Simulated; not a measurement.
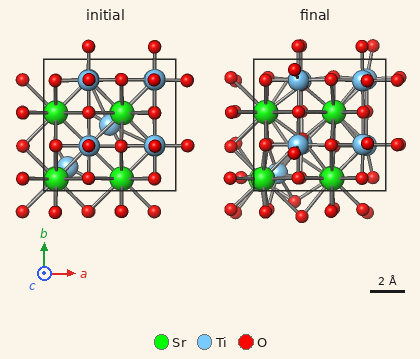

The structure of a defect cell of composition Sr8Ti9O24 (cell charge +2) before (left) and after (right) a relaxation, at one scale.

The picture is a ball-and-stick view of the cell of the calculation (origin shifted), seen along the c axis.

Computed with an electronic-structure code, DFT, PBEsol, PAW, plane waves. Set-up: plane-wave cutoff 420 eV; k-point mesh 1 × 1 × 1; mesh shifted by (0.25, 0.25, 0.25); collinear spin; atoms relaxed in a fixed cell; force threshold 0.03 eV/Å; at most 80 steps.

Q: What changed between the two?

A: After 20 geometry steps the energy has fallen by 29.667 eV per cell of the calculation. Largest force component: 25 eV/Å at the start, 0.028 eV/Å at the end. The largest move is that of a Ti atom, 1.54 Å along [−1 −1 0]. By element the largest moves are Ti 1.54 Å, Sr 0.76 Å, O 0.68 Å. The cell stays as it was. Among the contacts that change: O–Ti 3.430 → 2.021 Å, O–Ti 3.391 → 2.058 Å, O–Sr 2.788 → 4.034 Å, O–Ti 3.507 → 2.278 Å. New bonds form, among them: O–Ti (2.59 → 1.94 Å), O–Ti (2.61 → 1.97 Å), O–Ti (2.62 → 2.04 Å), O–Ti (2.73 → 2.18 Å). Bonds break, among them: O–Sr (2.74 → 3.61 Å), O–Sr (2.79 → 4.03 Å). Bond angles that change, for instance: O–Ti–O 150.2° → 93.0°, O–Ti–O 149.0° → 94.4°, Ti–O–Ti 119.3° → 169.3°. The program noted that the starting moments weren't kept. The run may lie on a higher electronic state than the lowest, so the end point isn't shown to be the ground-state structure.

Limits of the set-up: the periodic images lie only 7.8 Å apart, so the values are limited by the cell's size; the cell is charged, on a uniform background, and energies carry no finite-size correction.

Run time: the PBEsol relaxation behind this (41 atoms in its input) took 4.2 min on 7 threads of Arm Neoverse V2. The command was `dft run in.yaml --threads 7 --pin off --max-ram 13300MiB --runs-dir r --events-out ev --progress --plain`. The host was shared with other jobs. The program was a development build.
